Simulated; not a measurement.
# F2GeH3: the cost of one run

Program: an electronic-structure code. Level of theory: UKS PBE0/def2-SVP. These are calculated values, not measurements.

### 1 Starting point

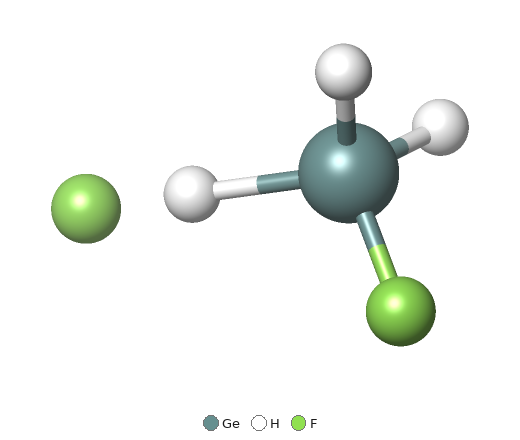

Start, viewed from a chosen angle; germanium teal, hydrogen white, fluorine green.

As a file:

```xyz
6

Ge    0.0000    0.0000    0.0000
H     0.0000    0.0000    1.8000
F     1.5842    0.0000   -0.5594
H    -0.7300    1.2648   -0.5162
H    -0.7300   -1.2648   -0.5162
F     0.0000    0.0000    3.0200
```

### 2 A restrained relaxation towards end A

Springs on the bonds that form and break draw the guess towards this end; the thresholds are loose.

input.yaml reads:

```yaml
crystal:
  periodic: [false, false, false]
  atoms:
    - { symbol: Ge, position_ang: [0.0, 0.0, 0.0] }
    - { symbol: H, position_ang: [0.0, 0.0, 1.8] }
    - { symbol: F, position_ang: [1.5842, 0.0, -0.5594] }
    - { symbol: H, position_ang: [-0.73, 1.2648, -0.5162] }
    - { symbol: H, position_ang: [-0.73, -1.2648, -0.5162] }
    - { symbol: F, position_ang: [0.0, 0.0, 3.02] }
magnetization:
  spin_polarized: true
  initial_magnetization: 1
basis:
  gaussian: { orbitals: def2-SVP }
hamiltonian:
  xc: pbe0
relax:
  f_tol: 0.15
  max_steps: 25
  restrain:
    - { distance: [1, 5], at: 2.12, k: 30.0 }
    - { distance: [0, 1], at: 1.55, k: 30.0 }
```

The run is started by

```
> dft run input.yaml --threads 2 --pin off --max-ram 3072MiB --backend cpu --events-out ev --progress --plain --runs-dir out
```

What time and memory should one allow on 2 threads of Arm Neoverse V1, shared host?

About 20 s, with a peak of 0.21 GiB.
